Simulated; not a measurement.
# LiAl4O: what a guessed cell relaxes into, part 4 of 4

The task: take a trial cell of LiAl4O to zero force and stress.

DFT PBE, scalar-relativistic, plane waves, PAW. Earlier steps stand in the parts before.

## (7) Full relaxation

The end of the coarse run is made exact in the group found at a tolerance of 0.06 Å and reduced to its primitive cell.

Contents of input.yaml:

```yaml
crystal:
  lattice:
    - [7.4928017037, 0.0, 0.0]
    - [0.0, 7.4928017037, 0.0]
    - [0.0, 0.0, 3.1628955873]
  atoms:
    - { symbol: Li, position: [0.5, 0.5, 0.0] }
    - { symbol: Al, position: [0.1818549077, 0.5, 0.0] }
    - { symbol: Al, position: [0.8181450923, 0.5, 0.0] }
    - { symbol: Al, position: [0.5, 0.1818549077, 0.0] }
    - { symbol: Al, position: [0.5, 0.8181450923, 0.0] }
    - { symbol: O, position: [0.5, 0.5, 0.5] }
basis:
  ecutwfc: 420
kpoints:
  mp_grid: { grid: [6, 6, 12] }
hamiltonian:
  xc: pbe
scf:
  occupations: { method: gaussian, width: 0.1 }
output:
  forces: true
  stress: true
  eigenvalues: true
  write_density: true
  write_potential: true
  elf: true
  volumetric_format: npy
relax:
  adjacent_minimum: "off"
  f_tol: 0.01
  max_steps: 80
  cell: { stress_tol: 0.05 }
```

On the command line:

```
$ dft run input.yaml --threads 1 --pin off --max-ram 2560MiB --backend cpu --events-out ev --progress --plain --runs-dir out
```

Output:

```text
Warning: RAYON_NUM_THREADS=1 ignored (pool sized by the plan → 1); use --threads N
Engine: dft, x86_64-unknown-linux-gnu
Pseudopotentials: kind: paw
Pseudopotential: Li, paw, valence charge 3, recommended cutoff 420 eV (normal), Li.paw
Pseudopotential: Al, paw, valence charge 3, recommended cutoff 420 eV (normal), Al.paw
Pseudopotential: O, paw, valence charge 6, recommended cutoff 420 eV (normal), O.paw
Functional definition: PBE
  parameter kappa = 0.804
  parameter beta = 0.06672455060314922
  exchange = pbe_x(kappa = kappa, mu = beta*pi^2/3)
  correlation = pbe_c(beta = beta)
Crystal: 6 atoms, lattice volume = 177.572 Å³
Basis set: ecut = 420 eV, 3499 PW (Γ), exchange–correlation on 108×108×48 points (8 copies of the dense FFT grid, shifted against one another)
Bands: 17, of which v1, the nominal top of the filled ones, is band 11 counted from 1 (10 counted from 0)
Symmetry: 16 space group operations
Space group: P4/mmm (ITA 123), of the structure as read, at distance tolerance 5.6e-5 Å
k-points: 70 of 432
Non-local potential: Li, projectors of the file, l = 0: 3, l = 1: 2, l = 2: 1
Non-local potential: Al, projectors of the file, l = 0: 2, l = 1: 2, l = 2: 1
Non-local potential: O, projectors of the file, l = 0: 2, l = 1: 2, l = 2: 1
PAW form: soft (Blöchl's): semilocal exchange-correlation on the pseudo side does not see the compensation charge
PAW one-centre angular grid: Li, 110 points (default); XC on 64 Gauss nodes
PAW one-centre angular grid: Al, 110 points (default); XC on 64 Gauss nodes
PAW one-centre angular grid: O, 110 points (default); XC on 64 Gauss nodes
Initial density: superposition of atomic densities (neutral atoms: chi_scale 0, normalization atom), corrected by the library's trained network
Initial wavefunctions: pseudopotential atomic-orbital guess
Functional: x = pbe(κ = 0.804, μ = 0.2195149727645171), c = pbe(β = 0.06672455060314922)
SCF iter   1: F=—  HF=-2916.265780 eV  |F-HF|=—  |Δ(HF+E_count)|=         —  Δρ=3.99e-3  dr2=5.63e-2  ethr=1.77e-3  ⟨swp⟩=7.0  Hψ=7544  notcnv=0
preconditioner: auto → LDOS  [metal: Δε(μ)=0.008 eV  Ē_g=5.275 eV  σ=0.100 eV  W_gap=0.04  n_scr=20 (ndim 8)  ℏωp=11.5 eV  f_vac=0.139  D(μ)=2.94/eV (n_scr^D=12)  β→1.0]
SCF iter   2: F=—  HF=-2916.256024 eV  |F-HF|=—  |Δ(HF+E_count)|=   9.76e-3  Δρ=1.51e-3  dr2=7.04e-3  ethr=2.68e-4  ⟨swp⟩=2.0  Hψ=1980  notcnv=0  defer=21
SCF iter   3: F=—  HF=-2916.256583 eV  |F-HF|=—  |Δ(HF+E_count)|=   5.59e-4  Δρ=2.71e-4  dr2=2.53e-4  ethr=3.35e-5  ⟨swp⟩=2.0  Hψ=1428  notcnv=0  defer=21
SCF iter   4: F=—  HF=-2916.256641 eV  |F-HF|=—  |Δ(HF+E_count)|=   5.85e-5  Δρ=7.02e-5  dr2=2.20e-5  ethr=1.20e-6  ⟨swp⟩=2.1  Hψ=1644  notcnv=0  defer=21
SCF iter   5: F=—  HF=-2916.256589 eV  |F-HF|=—  |Δ(HF+E_count)|=   5.21e-5  Δρ=1.67e-5  dr2=6.26e-7  ethr=1.05e-7  ⟨swp⟩=2.4  Hψ=1783  notcnv=0  defer=21
SCF iter   6: F=-2916.256589 eV  HF=-2916.256590 eV  |F-HF|=6.73e-8  |Δ(HF+E_count)|=   2.91e-7  Δρ=7.54e-6  dr2=9.80e-8  ethr=4.76e-10  ⟨swp⟩=14.4  Hψ=9470  notcnv=0
SCF 1 converged in 6 iterations: F = -2916.256589 eV  dr2 = 9.80e-8
relax step   1: F+E_penalty+E_count = -2916.25658948 eV  Δ(F+E_penalty+E_count) = +0.000e0 eV  max|allowed force component| = 1.623e-1 eV/Å  Δτ_max = 0.0000 Å  P = +0.008 GPa  Ω = 177.572 Å³  (6 SCF iters, dr2 threshold 1.00e-7 eV, accepted)
Crystal: 6 atoms, lattice volume = 176.429 Å³
Basis set: ecut = 420 eV, 3483 PW (Γ), exchange–correlation on 108×108×48 points (8 copies of the dense FFT grid, shifted against one another)
Initial density: handed on by an earlier stage of this run
Initial wavefunctions: those handed on with the density
iter 1 solved again at ethr=1.75e-5 eV; its pass at ethr=3.10e-3 eV (dr2=3.67e-3 eV) is discarded
SCF iter   1: F=—  HF=-2916.265435 eV  |F-HF|=—  |Δ(HF+E_count)|=         —  Δρ=9.83e-4  dr2=4.04e-3  ethr=1.75e-5  ⟨swp⟩=2.6  Hψ=7883  notcnv=0
preconditioner: auto → LDOS  [metal: Δε(μ)=0.005 eV  Ē_g=5.239 eV  σ=0.100 eV  W_gap=0.03  n_scr=20 (ndim 8)  ℏωp=11.5 eV  f_vac=0.130  D(μ)=3.24/eV (n_scr^D=12)  β→1.0]
SCF iter   2: F=—  HF=-2916.264250 eV  |F-HF|=—  |Δ(HF+E_count)|=   1.18e-3  Δρ=4.38e-4  dr2=4.10e-4  ethr=1.75e-5  ⟨swp⟩=2.3  Hψ=1640  notcnv=0
SCF iter   3: F=—  HF=-2916.264303 eV  |F-HF|=—  |Δ(HF+E_count)|=   5.29e-5  Δρ=8.56e-5  dr2=2.13e-5  ethr=1.95e-6  ⟨swp⟩=2.2  Hψ=1648  notcnv=0
SCF iter   4: F=—  HF=-2916.264308 eV  |F-HF|=—  |Δ(HF+E_count)|=   5.29e-6  Δρ=2.40e-5  dr2=1.15e-6  ethr=1.01e-7  ⟨swp⟩=2.4  Hψ=1779  notcnv=0
SCF iter   5: F=-2916.264308 eV  HF=-2916.264309 eV  |F-HF|=4.64e-8  |Δ(HF+E_count)|=   3.93e-7  Δρ=7.63e-6  dr2=9.78e-8  ethr=2.86e-9  ⟨swp⟩=11.0  Hψ=8859  notcnv=0
SCF 2 converged in 5 iterations: F = -2916.264308 eV  dr2 = 9.78e-8
relax step   2: F+E_penalty+E_count = -2916.26430847 eV  Δ(F+E_penalty+E_count) = -7.719e-3 eV  max|allowed force component| = 2.143e-2 eV/Å  Δτ_max = 0.0221 Å  P = +0.106 GPa  Ω = 176.429 Å³  energy of the carried Pulay correction = +5.556e-4 eV  (5 SCF iters, dr2 threshold 6.00e-7 eV, accepted)
Crystal: 6 atoms, lattice volume = 176.915 Å³
iter 1 solved again at ethr=4.05e-7 eV; its pass at ethr=3.10e-3 eV (dr2=8.51e-5 eV) is discarded
SCF iter   1: F=—  HF=-2916.264591 eV  |F-HF|=—  |Δ(HF+E_count)|=         —  Δρ=1.72e-4  dr2=8.85e-5  ethr=4.05e-7  ⟨swp⟩=2.3  Hψ=7560  notcnv=0
preconditioner: auto → LDOS  [metal: Δε(μ)=0.016 eV  Ē_g=5.238 eV  σ=0.100 eV  W_gap=0.09  n_scr=20 (ndim 8)  ℏωp=11.5 eV  f_vac=0.130  D(μ)=3.21/eV (n_scr^D=12)  β→1.0]
SCF iter   2: F=—  HF=-2916.264421 eV  |F-HF|=—  |Δ(HF+E_count)|=   1.70e-4  Δρ=9.26e-5  dr2=1.53e-5  ethr=4.05e-7  ⟨swp⟩=2.0  Hψ=1675  notcnv=0
SCF iter   3: F=—  HF=-2916.264423 eV  |F-HF|=—  |Δ(HF+E_count)|=   1.68e-6  Δρ=1.61e-5  dr2=5.02e-7  ethr=7.27e-8  ⟨swp⟩=2.0  Hψ=1657  notcnv=0
SCF iter   4: F=-2916.264423 eV  HF=-2916.264423 eV  |F-HF|=8.04e-9  |Δ(HF+E_count)|=   1.83e-7  Δρ=3.24e-6  dr2=2.64e-8  ethr=5.10e-10  ⟨swp⟩=10.2  Hψ=8402  notcnv=0
SCF 3 converged in 4 iterations: F = -2916.264423 eV  dr2 = 2.64e-8
relax step   3: F+E_penalty+E_count = -2916.26442294 eV  Δ(F+E_penalty+E_count) = -1.145e-4 eV  max|allowed force component| = 7.674e-4 eV/Å  Δτ_max = 0.0025 Å  P = +0.035 GPa  Ω = 176.915 Å³  energy of the carried Pulay correction = +3.190e-4 eV  (4 SCF iters, dr2 threshold 1.07e-7 eV, accepted)
Crystal: 6 atoms, lattice volume = 177.114 Å³
iter 1 solved again at ethr=1.52e-7 eV; its pass at ethr=3.10e-3 eV (dr2=3.18e-5 eV) is discarded
SCF iter   1: F=—  HF=-2916.264497 eV  |F-HF|=—  |Δ(HF+E_count)|=         —  Δρ=1.32e-4  dr2=3.33e-5  ethr=1.52e-7  ⟨swp⟩=2.3  Hψ=7620  notcnv=0
preconditioner: auto → LDOS  [metal: Δε(μ)=0.018 eV  Ē_g=5.233 eV  σ=0.100 eV  W_gap=0.10  n_scr=20 (ndim 8)  ℏωp=11.5 eV  f_vac=0.130  D(μ)=3.21/eV (n_scr^D=12)  β→1.0]
SCF iter   2: F=—  HF=-2916.264350 eV  |F-HF|=—  |Δ(HF+E_count)|=   1.47e-4  Δρ=6.17e-5  dr2=5.64e-6  ethr=1.52e-7  ⟨swp⟩=2.0  Hψ=1766  notcnv=0
SCF iter   3: F=—  HF=-2916.264381 eV  |F-HF|=—  |Δ(HF+E_count)|=   3.02e-5  Δρ=7.81e-6  dr2=1.13e-7  ethr=2.68e-8  ⟨swp⟩=2.2  Hψ=1682  notcnv=0
SCF iter   4: F=-2916.264381 eV  HF=-2916.264381 eV  |F-HF|=2.20e-9  |Δ(HF+E_count)|=   1.87e-8  Δρ=1.33e-6  dr2=3.12e-9  ethr=1.04e-10  ⟨swp⟩=8.7  Hψ=6746  notcnv=0
SCF 4 converged in 4 iterations: F = -2916.264381 eV  dr2 = 3.12e-9
relax step   4: F+E_penalty+E_count = -2916.26438055 eV  Δ(F+E_penalty+E_count) = +4.238e-5 eV  max|allowed force component| = 5.928e-5 eV/Å  Δτ_max = 0.0001 Å  P = -0.001 GPa  Ω = 177.114 Å³  energy of the carried Pulay correction = +2.218e-4 eV  (4 SCF iters, dr2 threshold 2.19e-8 eV, accepted)
Basis set: ecut = 420 eV, 3499 PW (Γ), exchange–correlation on 100×100×48 points (8 copies of the dense FFT grid, shifted against one another)
Initial wavefunctions: pseudopotential atomic-orbital guess (no wavefunctions were taken with the density)
iter 1 solved again at ethr=7.39e-8 eV; its pass at ethr=3.10e-3 eV (dr2=1.55e-5 eV) is discarded
SCF iter   1: F=—  HF=-2916.264187 eV  |F-HF|=—  |Δ(HF+E_count)|=         —  Δρ=1.87e-5  dr2=7.64e-8  ethr=7.39e-8  ⟨swp⟩=4.0  Hψ=11411  notcnv=0
preconditioner: auto → LDOS  [metal: Δε(μ)=0.005 eV  Ē_g=5.232 eV  σ=0.100 eV  W_gap=0.03  n_scr=20 (ndim 8)  ℏωp=11.5 eV  f_vac=0.131  D(μ)=3.21/eV (n_scr^D=12)  β→1.0]
SCF iter   2: F=—  HF=-2916.264145 eV  |F-HF|=—  |Δ(HF+E_count)|=   4.19e-5  Δρ=6.20e-6  dr2=5.12e-8  ethr=3.64e-10  ⟨swp⟩=3.2  Hψ=2329  notcnv=0
SCF iter   3: F=—  HF=-2916.264145 eV  |F-HF|=—  |Δ(HF+E_count)|=   1.07e-7  Δρ=1.49e-6  dr2=2.75e-9  ethr=2.44e-10  ⟨swp⟩=2.5  Hψ=1756  notcnv=0
SCF iter   4: F=—  HF=-2916.264145 eV  |F-HF|=—  |Δ(HF+E_count)|=   1.24e-7  Δρ=3.41e-7  dr2=1.88e-10  ethr=1.31e-11  ⟨swp⟩=2.3  Hψ=1825  notcnv=0
SCF iter   5: F=-2916.264145 eV  HF=-2916.264145 eV  |F-HF|=8.64e-12  |Δ(HF+E_count)|=  4.99e-10  Δρ=5.77e-8  dr2=1.16e-11  ethr=1.00e-12  ⟨swp⟩=8.2  Hψ=6340  notcnv=0
SCF 5 converged in 5 iterations: F = -2916.264145 eV  dr2 = 1.16e-11
relax step   5: F+E_penalty+E_count = -2916.26414527 eV  Δ(F+E_penalty+E_count) = +2.353e-4 eV  max|allowed force component| = 5.930e-5 eV/Å  Δτ_max = 0.0000 Å  P = -0.003 GPa  Ω = 177.114 Å³  stress off target by 8.17e-3 GPa  SCF on the basis re-selected at this cell (its energy is not comparable with the rows above)  (5 SCF iters)
basis re-selected at this cell: Δ(F+E_penalty+E_count) = +2.353e-4 eV, ΔP = -0.001 GPa vs the last step (what re-selecting the basis moved, of the pressure what is left beyond the Pulay correction that the steps carried, after the strain that the cell walked since its last selection, with what the two solves' SCF thresholds leave and, on support functions, any second-order correction that the steps lacked; it is no measure of the basis error at this ecutwfc). The dense FFT grid was sized anew with the basis: this SCF ran on 50×50×24 points, the steps before it on 54×54×24, so part of this shift can come from that change (see relax.cell in the input reference). This SCF's stress stands 8.17e-3 GPa from its target on what of the cell is left free (relax.cell.stress_tol is 5.00e-2 GPa) and its largest allowed force component is 5.93e-5 eV/Å (relax.f_tol is 1.00e-2 eV/Å): within both
WARN: The input density's exchange-correlation potential varies sharply where the density is thin. Do not read a vacuum level from v_tot or v_xc, or from such a field of the output density. On a cell that repeats whose density bears no net charge and no dipole along the vacuum's axis use v_es (v_loc + v_h of the components); under efield.dipole_correction with no amplitude use v_es + v_field, which holds any external_charges[].barrier, or the levels of the report's work_function block, which leave it out; under a non-zero efield.amplitude the vacuum is tilted and has no level; on a cell that repeats and bears such a dipole with no correction it is tilted too, and efield.dipole_correction with no amplitude gives each side of its ramp a level where efield: is served; in a cell that repeats whose density bears a net charge (total_charge, or a fill off its count) it is curved and has none; of a slab under crystal.periodic whose density bears no net charge use v_es, which has a level on each side, short of where the two are joined; of another it falls or rises all the way out and has none; of a slab beside external_charges read slab_vacuum_level instead, which it has where they leave it neutral. The grid or the basis barely resolves most such structure, and the values can differ between equally converged runs; as a rule a tighter scf.convergence.dr2_threshold does not remove it. Where the density itself ripples (under the LDA too) a higher basis.ecutwfc lessens it. The files hold the spikes' plane waves up to the density's cutoff. Files: v_tot and the like, and their columns of v_z.tsv (output.write_potential); v_xc and the like, and their columns of v_comp_z.tsv (output.write_potential_components); where files of the output density stand in their place, no point of their own thin density is over the threshold below, and this is of outcome.potential() and, of a run that writes arrays (npy), the arrays of these names. Measured: with its Gaussian average of σ = 0.25 Å subtracted twice, the exchange-correlation potential is over 0.1 eV at 209 of the grid points where the equally averaged density (valence and model cores) is under 1e-3 e/Å³, and 1.31 eV at the most among them, at an averaged density of 9.0e-4 e/Å³. See output.write_potential in the manual, Limitations
SCF converged after 5 iterations
Free energy (F): -2916.264145 eV
Harris-Foulkes:  -2916.264145 eV  (|F-HF|=8.64e-12)
Internal energy: -2916.248072 eV  (E = F + TS)
E sigma→0 (E₀):  -2916.256109 eV
Entropy (-TS):   -0.016073 eV (-2.679 meV/atom)
Fermi energy:    1.470296 eV
--- Per-component energies (eV) ---
  E_band       = -148.863646
  E_kinetic    = 270.737470
  E_local      = -1390.321993  (includes V_loc(G=0)·N_el)
  E_nonlocal   = 61.046097
  E_hartree    = 590.648601
  E_xc         = -233.313422
  E_vxc        = -210.030635  (∫ρ·V_xc dr)
  E_paw        = -2047.044073  (= ΣΔE_a)
  E_vpaw       = -61.594226  (= ΣTr[D̂ρ^β])
  E_aug_tail   = 0.002333  (compensation charges beyond the density's cutoff)
  E_ewald      = -168.003084
  E_smearing   = -0.016073  (= −TS)
  E_closure    = -0.000000  (closes the sum)
  Σ components = -2916.264145   (vs F -2916.264145, Δ=0.00e0)
--- Forces (eV/Å), atoms counted from 1 ---
  atom   1  Li     0.00000000    -0.00000000     0.00000000
  atom   2  Al     0.00005930    -0.00000000     0.00000000
  atom   3  Al    -0.00005930     0.00000000    -0.00000000
  atom   4  Al    -0.00000000     0.00005930    -0.00000000
  atom   5  Al     0.00000000    -0.00005930     0.00000000
  atom   6  O     -0.00000000     0.00000000     0.00000000
  max |Σ_I F_I| component: 6.94e-18 eV/Å
--- Stress (GPa, compression-positive) ---
       -0.008170      -0.000000       0.000000
       -0.000000      -0.008170      -0.000000
        0.000000      -0.000000       0.007928
  P = ⅓ Tr σ = -0.0028 GPa (-0.028 kbar)
--- Band table (eV; the first three rows and the last of 70) ---
  k-point 0: bands = ["-42.7897", "-15.7696", "-5.3173", "-4.4281", "-4.2573", "-4.2573", "-2.4262", "0.0491", "0.0491", "0.2481", "1.0655", "1.5906", "1.5906", "3.5021", "4.5859", "6.2512", "6.2512"]
  k-point 1: bands = ["-42.7887", "-15.7977", "-5.2379", "-4.3322", "-4.1689", "-4.1689", "-2.3877", "0.0813", "0.0813", "0.3773", "1.1551", "1.6817", "1.6817", "3.5656", "4.6874", "6.0410", "6.0410"]
  k-point 2: bands = ["-42.7859", "-15.8737", "-5.0019", "-4.0466", "-3.9066", "-3.9066", "-2.2777", "0.1584", "0.1584", "0.7446", "1.4205", "1.9524", "1.9524", "3.6950", "4.5983", "4.9969", "5.3596"]
  k-point 69: bands = ["-42.7746", "-16.1726", "-2.8997", "-2.4491", "-2.4491", "-2.0580", "-2.0580", "0.5944", "0.5944", "0.7236", "1.1961", "1.7855", "1.7855", "2.0690", "2.2718", "2.7392", "4.8305"]
--- Relaxed structure (4 steps of the walk, 4 accepted, 1 SCFs on fresh bases) ---
  F+E_penalty+E_count = -2916.26414527 eV   max|allowed force component| = 5.930e-5 eV/Å   (the final SCF, on the basis selected at the relaxed cell)
  cell:  # Å, volume = 177.1144 Å³
    - [7.469962102474628, 2.47914606293794e-33, -2.5032154421897645e-33]
    - [2.2224060175851434e-33, 7.469962102474628, -2.5674004535279634e-34]
    - [-1.056668705412763e-33, -1.0837627747823212e-34, 3.174074162931763]
  atoms:
    - { symbol: Li, position: [0.49999999999999994, 0.49999999999999994, -9.143118246503923e-35] }
    - { symbol: Al, position: [0.1792246813671933, 0.49999999999999994, -7.6423901770476786e-34] }
    - { symbol: Al, position: [0.8207753186328065, 0.49999999999999994, 3.62251028764932e-34] }
    - { symbol: Al, position: [0.49999999999999994, 0.1792246813671933, 1.491312902436375e-34] }
    - { symbol: Al, position: [0.49999999999999994, 0.8207753186328065, 4.231423826281591e-34] }
    - { symbol: O, position: [0.49999999999999994, 0.49999999999999994, 0.49999999999999994] }
```

Run time: 49 s. Hardware: 1 thread of Intel Xeon Platinum 8488C (Sapphire Rapids), shared host; peak memory 0.58 GiB.

The steps of the relaxation:

| step | E - E(step 1) (eV/cell) | largest force component (eV/Å) | pressure (GPa) | volume (Å³) |
| --- | --- | --- | --- | --- |
| 1 | 0.0000 | 0.1623 | 0.01 | 177.57 |
| 2 | -0.0077 | 0.0214 | 0.11 | 176.43 |
| 3 | -0.0078 | 0.0008 | 0.04 | 176.91 |
| 4 | -0.0078 | 0.0001 | 0.00 | 177.11 |
| 5 | -0.0076 | 0.0001 | 0.00 | 177.11 |

Step 1 is the start. Step 5 repeats the geometry before it on a plane-wave basis chosen anew for that cell, so its energy need not be comparable with the rows above.

|  | before | after | change |
| --- | --- | --- | --- |
| a (Å) | 7.493 | 7.470 | -0.3 % |
| b (Å) | 7.493 | 7.470 | -0.3 % |
| c (Å) | 3.163 | 3.174 | +0.4 % |
| volume (Å³/atom) | 29.60 | 29.52 | -0.3 % |
| shortest distance (Å) | 1.581 | 1.587 | +0.4 % |
| space group (0.01 Å) | P4/mmm | P4/mmm | same |

The run keeps the 16 symmetry operations of the start, so it could not have lowered the symmetry.

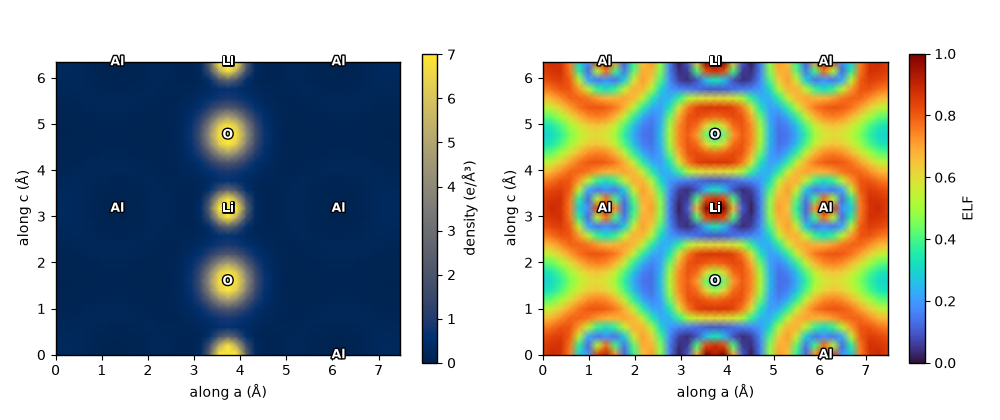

Density (left) and ELF (right) in a lattice plane of the grid's cell (edges 7.47 and 3.17 Å, at 0.500 of the third edge), which holds Li and Al and O. Only atoms in the plane are labelled; the density scale stops at 7.02 e/Å³. Both are smooth fields of the valence electrons: close to the nuclei they are not physical.

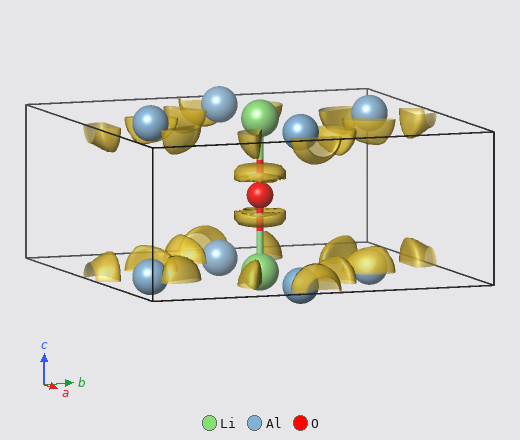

Surface of ELF = 0.82, drawn in one cell.

Maxima of ELF outside the ion cores: 0.89 on the Al–Al line, 1.1 Å from Al; 0.86 in the shell around O, 0.6 Å from O.

## (8) A further run, with the input changed

Contents of input.yaml:

```yaml
crystal:
  lattice:
    - [7.4699621025, 0.0, 0.0]
    - [0.0, 7.4699621025, 0.0]
    - [0.0, 0.0, 3.1740741629]
  atoms:
    - { symbol: Li, position: [0.5, 0.5, 0.0] }
    - { symbol: Al, position: [0.1792246814, 0.5, 0.0] }
    - { symbol: Al, position: [0.8207753186, 0.5, 0.0] }
    - { symbol: Al, position: [0.5, 0.1792246814, 0.0] }
    - { symbol: Al, position: [0.5, 0.8207753186, 0.0] }
    - { symbol: O, position: [0.5, 0.5, 0.5] }
basis:
  ecutwfc: 420
kpoints:
  mp_grid: { grid: [6, 5, 13] }
hamiltonian:
  xc: pbe
scf:
  occupations: { method: gaussian, width: 0.1 }
  max_iter: 50
output:
  forces: true
  eigenvalues: true
  stress: true
```

On the command line:

```
$ dft run input.yaml --threads 1 --pin off --max-ram 2560MiB --backend cpu --events-out ev --progress --plain --runs-dir out
```

Output, shortened:

```text
Warning: crystal.symmetry: narrowed to the stabiliser of the k-point mesh — unitary ops 16 → 8; excluded 8 operations that carry a point of the 6×5×13 mesh (shift [0, 0, 0]) off the mesh (the run samples exactly the mesh kpoints.mp_grid names, as under crystal.symmetry.detect: false, and [...]
Warning: RAYON_NUM_THREADS=1 ignored (pool sized by the plan → 1); use --threads N
[...]
[... 3 set-up lines as earlier in the session ...]
[...]
  atom   3  Al     0.06982046     0.00000000    -0.00000000
  atom   4  Al     0.00000000    -0.07224425     0.00000000
  atom   5  Al    -0.00000000     0.07224425    -0.00000000
  atom   6  O      0.00000000     0.00000000    -0.00000000
[...]
--- Stress (GPa, compression-positive) ---
        0.021291       0.000000       0.000000
        0.000000       0.007741       0.000000
        0.000000       0.000000       0.037882
  P = ⅓ Tr σ = 0.0223 GPa (0.223 kbar)
--- Band table (eV; the first three rows and the last of 84) ---
  k-point 0: bands = ["-42.8032", "-15.7762", "-5.2993", "-4.4019", "-4.2575", "-4.2568", "-2.4329", "0.0511", "0.0511", "0.2574", "1.0634", "1.6007", "1.6021", "3.5141", "4.5847", "6.2536", "6.2543"]
[...]
```

Wall time 9.9 s (1 thread of Intel Xeon Platinum 8488C (Sapphire Rapids), shared host); peak memory 0.54 GiB.

## (9) Checking the result

The program finished normally, with warnings (symmetry narrowed by mesh). Its log warns: «crystal.symmetry: narrowed to the stabiliser of the k-point mesh — unitary ops 16 → 8; excluded 8 operations that carry a point of the 6×5×13 mesh (shift [0, 0 ...»

The suspect setting: kpoints.mp_grid.grid is [6, 5, 13]. Unequal divisions along equivalent axes break the crystal's symmetry in the sampling.

To undo it: set kpoints.mp_grid.grid to [6, 6, 12].

```tsv
run	ending	energy change	pressure (GPa)	gap (eV)	force (eV/Å)	cycles	time
step 7	converged	0	0.0	0.00	0.00	-	49 s
altered	converged	-2.4 meV/atom	0.0	0.00	0.07	7	9.9 s
```

Changing the k-point mesh moves the energy by -2.4 meV/atom, and the largest force goes from 0.00 to 0.07 eV/Å. The energy is not variational in the mesh, so the sign tells nothing.

## (10) Summary of results

This closing draws on all 4 parts. Changes of volume or cell count from the first structure of part 1.

| quantity | value |
| --- | --- |
| symmetry at the end (tolerance 0.05 Å) | space group P4/mmm (No. 123) |
| conventional cell | a = 7.470 Å, b = 7.470 Å, c = 3.174 Å, α = 90.00°, β = 90.00°, γ = 90.00° |
| volume | 29.52 Å³/atom |
| energy over the elements (uncorrected; H, N, O, F and Cl as molecules) | +0.57 eV/atom |
| gap on the mesh | none (metal) |

**Reading.** The space group P4/mmm (No. 123) is kept, and the volume per atom grows by 182.6 % from the first guess. With a positive formation energy it can't be a ground state. No finished test with a distortion of lower symmetry is shown, so the end may be a saddle point. A spin-polarised run here lost its starting moments, which speaks against magnetism, though one start doesn't rule it out. Where forces pass 15 eV/Å atoms stand far too close, the PAW spheres overlap strongly and those numbers are rough. Other magnetic orders were not searched.
